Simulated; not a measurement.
# Layer-resolved density of states of Na/W(110)

The density of states of Na/W(110), projected onto the atoms of each layer (PBE, 6 × 6 k-points in the plane). Symbols along the top name the layers, the dashed line is the Fermi level. The brightest or darkest 1 % of values share one colour.

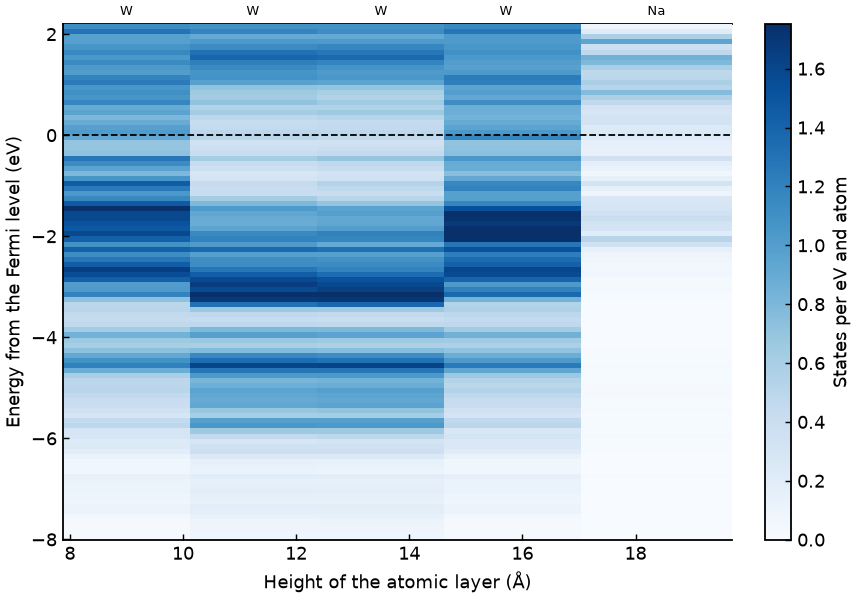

Within 1 eV of the Fermi level the W layer at 9.0 Å has the most states, 0.98 per eV and atom, and the Na layer at 18.4 Å (one atom a cell, where full layers have four) the fewest, 0.30. There is one Na atom to 28.2 Å² of surface. Na sits on the upper face alone, in hollows; whether it would rather sit elsewhere isn't told here. The lower face is bare. Only some of the empty bands were computed, so the map stops below the last of them and may lack states near its top. Spin–orbit coupling is left out.

The run (relaxation of atoms and DOS, PBE, NaW16, 17 atoms, k-mesh 6×6×1, cutoff 420 eV) took 6.7 min on 4 threads of Arm Neoverse V1, shared host.
